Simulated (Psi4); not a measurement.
## C₂H₄FO: single-point calculation

- system: C₂H₄FO, multiplicity 2
- method: HF/aug-cc-pVDZ, UHF (Psi4 1.11)

The geometry comes from this level: PBE0-D4/def2-TZVP.

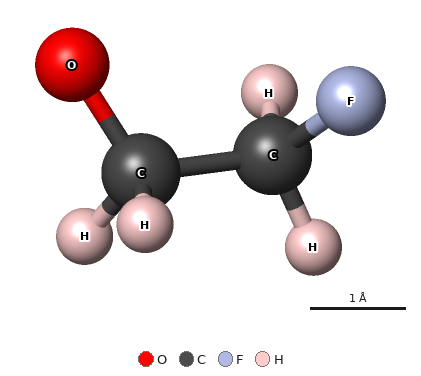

*The structure (ball-and-stick view, seen at a tilt).*

Bond lengths as drawn: C–C 1.51 Å, C–F 1.38 Å, C–H 1.09 to 1.11 Å and C–O 1.36 Å.

The input (run.py):
```python
import psi4

psi4.set_memory(1600000000)
psi4.set_num_threads(1)
psi4.core.set_output_file('run.log', False)

m = psi4.geometry("""
0 2
O     -1.112700     1.381900    -0.100600
C      0.022800     0.703900     0.201100
C      0.021100    -0.764600    -0.150900
F      0.108000    -0.917200    -1.519200
H      0.196200     0.830100     1.288200
H      0.884800     1.215700    -0.264500
H     -0.906900    -1.234800     0.187000
H      0.879000    -1.272100     0.303300
symmetry c1
""")

psi4.set_options({
    'basis': 'aug-cc-pVDZ',
    'reference': 'uhf',
    'scf_type': 'df',
    'guess': 'gwh',
})

e = psi4.energy("hf", molecule=m)
print(f'total energy {e:.8f} hartree = {e * 27.211386:.5f} eV')
```

Command:
```bash
python run.py
```

The program's output:
```
=> Loading Basis Set <=

    Name: AUG-CC-PVDZ
    Role: ORBITAL
    Keyword: BASIS

         ---------------------------------------------------------
                                   SCF
                              UHF Reference
                        1 Threads,   1525 MiB Core
         ---------------------------------------------------------

  ==> Geometry <==

    Molecular point group: c1
    Full point group: C1

    Geometry (in Angstrom), charge = 0, multiplicity = 2:

       Center              X                  Y                   Z               Mass
    ------------   -----------------  -----------------  -----------------  -----------------
         O           -0.888064391195     1.326605273510     0.349116576413    15.994914619570
         C            0.247435608805     0.648605273510     0.650816576413    12.000000000000
         C            0.245735608805    -0.819894726490     0.298816576413    12.000000000000
         F            0.332635608805    -0.972494726490    -1.069483423587    18.998403162730
         H            0.420835608805     0.774805273510     1.737916576413     1.007825032230
         H            1.109435608805     1.160405273510     0.185216576413     1.007825032230
         H           -0.682264391195    -1.290094726490     0.636716576413     1.007825032230
         H            1.103635608805    -1.327394726490     0.753016576413     1.007825032230

  Running in c1 symmetry.

  Rotational constants: A =      0.62392  B =      0.17225  C =      0.15218 [cm^-1]
  Rotational constants: A =  18704.61401  B =   5163.82222  C =   4562.23635 [MHz]
  Nuclear repulsion =  121.400730407988888

  Charge       = 0
  Multiplicity = 2
  Electrons    = 33
  Nalpha       = 17
  Nbeta        = 16

  ==> Algorithm <==

  SCF Algorithm Type is DF.
  DIIS enabled.
  MOM disabled.
  Fractional occupation disabled.
  Guess Type is GWH.
  Energy threshold   = 1.00e-06
  Density threshold  = 1.00e-06
  Integral threshold = 1.00e-12

  ==> Primary Basis <==

  Basis Set: AUG-CC-PVDZ
    Blend: AUG-CC-PVDZ
    Number of shells: 56
    Number of basis functions: 128
    Number of Cartesian functions: 136
    Spherical Harmonics?: true
    Max angular momentum: 2

   => Loading Basis Set <=

    Name: (AUG-CC-PVDZ AUX)
    Role: JKFIT
    Keyword: DF_BASIS_SCF

  ==> Integral Setup <==

  DFHelper Memory: AOs need 0.062 GiB; user supplied 1.118 GiB.
  SCF_SUBTYPE=INCORE selected. In-core MEM_DF algorithm will be used.
  Using in-core AOs.

  ==> MemDFJK: Density-Fitted J/K Matrices <==

    J tasked:                   Yes
    K tasked:                   Yes
    wK tasked:                   No
    Memory [MiB]:              1144
    Algorithm:                 Core
    Schwarz Cutoff:           1E-12
    Mask sparsity (%):       0.0000
    Fitting Condition:        1E-10

   => Auxiliary Basis Set <=

  Basis Set: (AUG-CC-PVDZ AUX)
    Blend: AUG-CC-PVDZ-JKFIT
    Number of shells: 160
    Number of basis functions: 472
    Number of Cartesian functions: 544
    Spherical Harmonics?: true
    Max angular momentum: 3

  Minimum eigenvalue in the overlap matrix is 1.3220281562E-04.
  Reciprocal condition number of the overlap matrix is 1.1977382708E-05.
    Using symmetric orthogonalization.

  ==> Pre-Iterations <==

  SCF Guess: Generalized Wolfsberg-Helmholtz applied to core Hamiltonian.

   -------------------------------------------------------
    Irrep   Nso     Nmo     Nalpha   Nbeta   Ndocc  Nsocc
   -------------------------------------------------------
     A        128     128      17      16      16       1
   -------------------------------------------------------
    Total     128     128      17      16      16       1
   -------------------------------------------------------

  ==> Iterations <==

                           Total Energy        Delta E     RMS |[F,P]|

   @DF-UHF iter   1:  -249.85725318396007   -2.49857e+02   2.88120e-02 ADIIS/DIIS
   @DF-UHF iter   2:  -251.92133212388251   -2.06408e+00   6.86475e-03 ADIIS/DIIS
   @DF-UHF iter   3:  -252.22542231031190   -3.04090e-01   3.96553e-03 ADIIS/DIIS
   @DF-UHF iter   4:  -252.33060100364290   -1.05179e-01   6.50861e-04 ADIIS/DIIS
   @DF-UHF iter   5:  -252.34103145517628   -1.04305e-02   2.86372e-04 ADIIS/DIIS
   @DF-UHF iter   6:  -252.34291661567192   -1.88516e-03   1.08245e-04 ADIIS/DIIS
   @DF-UHF iter   7:  -252.34327335274128   -3.56737e-04   4.97435e-05 DIIS
   @DF-UHF iter   8:  -252.34336695711573   -9.36044e-05   3.18224e-05 DIIS
   @DF-UHF iter   9:  -252.34340951812226   -4.25610e-05   2.58604e-05 DIIS
   @DF-UHF iter  10:  -252.34346111481645   -5.15967e-05   2.26067e-05 DIIS
   @DF-UHF iter  11:  -252.34351627245098   -5.51576e-05   2.13549e-05 DIIS
   @DF-UHF iter  12:  -252.34356241268000   -4.61402e-05   2.09180e-05 DIIS
   @DF-UHF iter  13:  -252.34362114805310   -5.87354e-05   2.05770e-05 DIIS
   @DF-UHF iter  14:  -252.34377052941139   -1.49381e-04   1.97990e-05 DIIS
   @DF-UHF iter  15:  -252.34401086894957   -2.40340e-04   1.91919e-05 DIIS
   @DF-UHF iter  16:  -252.34401540267424   -4.53372e-06   1.80340e-05 DIIS
   @DF-UHF iter  17:  -252.34450175903862   -4.86356e-04   1.56218e-04 ADIIS/DIIS
   @DF-UHF iter  18:  -252.34454480986321   -4.30508e-05   1.36017e-04 ADIIS/DIIS
   @DF-UHF iter  19:  -252.34457520901952   -3.03992e-05   1.31229e-04 ADIIS/DIIS
   @DF-UHF iter  20:  -252.34461923443615   -4.40254e-05   1.29806e-04 ADIIS/DIIS
   @DF-UHF iter  21:  -252.34466359457684   -4.43601e-05   1.30582e-04 ADIIS/DIIS
   @DF-UHF iter  22:  -252.34474302710098   -7.94325e-05   9.90918e-05 DIIS
   @DF-UHF iter  23:  -252.34482855622016   -8.55291e-05   5.27937e-05 DIIS
   @DF-UHF iter  24:  -252.34486904172201   -4.04855e-05   2.94930e-05 DIIS
   @DF-UHF iter  25:  -252.34488208832593   -1.30466e-05   6.47576e-06 DIIS
   @DF-UHF iter  26:  -252.34488286335588   -7.75030e-07   1.04565e-06 DIIS
   @DF-UHF iter  27:  -252.34488294427805   -8.09222e-08   3.22543e-07 DIIS
  Energy and wave function converged.

  ==> Post-Iterations <==

   @Spin Contamination Metric:   9.878296418E-03
   @S^2 Expected:                7.500000000E-01
   @S^2 Observed:                7.598782964E-01
   @S   Expected:                5.000000000E-01
   @S   Observed:                5.000000000E-01

    Orbital Energies [Eh]
    ---------------------

    Alpha Occupied:

       1A    -26.298586     2A    -20.641500     3A    -11.325596
       4A    -11.304867     5A     -1.604266     6A     -1.430298
       7A     -1.029593     8A     -0.867642     9A     -0.740294
      10A     -0.721975    11A     -0.691493    12A     -0.681437
      13A     -0.646275    14A     -0.588711    15A     -0.534663
      16A     -0.519697    17A     -0.477629

    Alpha Virtual:

      18A      0.032220    19A      0.047189    20A      0.051957
      21A      0.059497    22A      0.104021    23A      0.110805
      24A      0.119608    25A      0.136183    26A      0.150090
      27A      0.167544    28A      0.168742    29A      0.195463
      30A      0.215280    31A      0.245840    32A      0.267183
      33A      0.276903    34A      0.289041    35A      0.301896
      36A      0.310909    37A      0.321062    38A      0.349584
      39A      0.368900    40A      0.378569    41A      0.389905
      42A      0.403433    43A      0.411240    44A      0.432149
      45A      0.458475    46A      0.468843    47A      0.499617
      48A      0.506363    49A      0.518762    50A      0.535984
      51A      0.537821    52A      0.581281    53A      0.589150
      54A      0.617171    55A      0.622128    56A      0.660295
      57A      0.665629    58A      0.676026    59A      0.678794
      60A      0.711017    61A      0.774166    62A      0.802344
      63A      0.812623    64A      0.820253    65A      0.832315
      66A      0.866359    67A      0.934535    68A      0.953528
      69A      0.996010    70A      1.059481    71A      1.121052
      72A      1.134070    73A      1.169619    74A      1.188340
      75A      1.210410    76A      1.257620    77A      1.364095
      78A      1.394662    79A      1.417085    80A      1.452796
      81A      1.466162    82A      1.494616    83A      1.579418
      84A      1.611240    85A      1.639140    86A      1.732736
      87A      1.754280    88A      1.770060    89A      1.802180
      90A      1.828770    91A      1.852753    92A      1.889676
      93A      1.914781    94A      1.955309    95A      2.010646
      96A      2.045162    97A      2.070149    98A      2.107961
      99A      2.150282   100A      2.185267   101A      2.209258
     102A      2.245752   103A      2.274126   104A      2.314397
     105A      2.431757   106A      2.464956   107A      2.522442
     108A      2.572334   109A      2.604123   110A      2.704793
     111A      2.737952   112A      2.784387   113A      2.862006
     114A      2.926826   115A      2.948986   116A      3.057967
     117A      3.197273   118A      3.602620   119A      3.646828
     120A      3.671202   121A      3.725832   122A      3.806347
     123A      3.917358   124A      5.013608   125A      5.022923
     126A      5.102281   127A      5.133518   128A      5.141409

    Beta Occupied:

       1A    -26.298568     2A    -20.601045     3A    -11.325586
       4A    -11.307989     5A     -1.604175     6A     -1.302866
       7A     -1.013273     8A     -0.850130     9A     -0.717966
      10A     -0.712199    11A     -0.682472    12A     -0.619564
      13A     -0.583463    14A     -0.571149    15A     -0.526736
      16A     -0.449922

    Beta Virtual:

      17A      0.032321    18A      0.047195    19A      0.052056
      20A      0.058220    21A      0.080982    22A      0.104834
      23A      0.111262    24A      0.119924    25A      0.137026
      26A      0.153482    27A      0.168724    28A      0.171018
      29A      0.195801    30A      0.215971    31A      0.262279
      32A      0.278375    33A      0.280144    34A      0.304257
      35A      0.306092    36A      0.315374    37A      0.326181
      38A      0.352455    39A      0.371728    40A      0.380091
      41A      0.393699    42A      0.403591    43A      0.412300
      44A      0.434233    45A      0.460347    46A      0.472583
      47A      0.503481    48A      0.508012    49A      0.521078
      50A      0.538502    51A      0.540962    52A      0.587257
      53A      0.597460    54A      0.624446    55A      0.630517
      56A      0.661332    57A      0.666591    58A      0.678112
      59A      0.682000    60A      0.711669    61A      0.784237
      62A      0.804822    63A      0.819445    64A      0.825423
      65A      0.845605    66A      0.876453    67A      0.945395
      68A      0.960516    69A      0.997234    70A      1.061944
      71A      1.137023    72A      1.146582    73A      1.193271
      74A      1.211914    75A      1.222535    76A      1.270775
      77A      1.378067    78A      1.398835    79A      1.425522
      80A      1.460799    81A      1.475320    82A      1.497760
      83A      1.592659    84A      1.616443    85A      1.640787
      86A      1.737784    87A      1.755834    88A      1.795293
      89A      1.823821    90A      1.842936    91A      1.876635
      92A      1.893512    93A      1.929948    94A      1.956561
      95A      2.012607    96A      2.050360    97A      2.077762
      98A      2.111843    99A      2.153673   100A      2.188573
     101A      2.216743   102A      2.252752   103A      2.277871
     104A      2.320109   105A      2.432248   106A      2.466284
     107A      2.528075   108A      2.574508   109A      2.606487
     110A      2.708308   111A      2.744186   112A      2.788583
     113A      2.864903   114A      2.927727   115A      2.951178
     116A      3.061243   117A      3.223783   118A      3.617538
     119A      3.738716   120A      3.752940   121A      3.809580
     122A      3.829222   123A      3.956429   124A      5.013741
     125A      5.022998   126A      5.102357   127A      5.133526
     128A      5.141525

    Final Occupation by Irrep:
              A
    DOCC [    16 ]
    SOCC [     1 ]
    NA   [    17 ]
    NB   [    16 ]

  @DF-UHF Final Energy:  -252.34488294427805

   => Energetics <=

    Nuclear Repulsion Energy =            121.4007304079888883
    One-Electron Energy =                -588.2195247995396130
    Two-Electron Energy =                 214.4739114472726840
    Total Energy =                       -252.3448829442780550

  UHF NO Occupations:
  HONO-2 :   15  A 1.9983474
  HONO-1 :   16  A 1.9980322
  HONO-0 :   17  A 1.0000000
  LUNO+0 :   18  A 0.0019678
  LUNO+1 :   19  A 0.0016526
  LUNO+2 :   20  A 0.0006607
  LUNO+3 :   21  A 0.0004979

Computation Completed

Properties will be evaluated at   0.000000,   0.000000,   0.000000 [a0]

Properties computed using the SCF density matrix

 Multipole Moments:

 ------------------------------------------------------------------------------------
     Multipole            Electronic (a.u.)      Nuclear  (a.u.)        Total (a.u.)
 ------------------------------------------------------------------------------------

 L = 1.  Multiply by 2.5417464519 to convert [e a0] to [Debye]
 Dipole X            :         -0.9442133            1.5115449            0.5673316
 Dipole Y            :         -0.4983512            0.2841657           -0.2141855
 Dipole Z            :         -3.1580731            4.1162903            0.9582172
 Magnitude           :                                                    1.1339844

 ------------------------------------------------------------------------------------

	total time  =          2 seconds =       0.03 minutes
```

Key numbers:

| quantity | value |
| --- | --- |
| outcome | converged |
| total energy | −252.344883 hartree |
| basis functions | 128 |
| ⟨S²⟩ | 0.760 |
| dipole moment | 2.88 D |
| hardware | 1 thread of Intel Xeon (Granite Rapids), 64 GiB of memory available, shared host |
| wall time | 3.6 s |
| peak memory | 0.25 GiB |
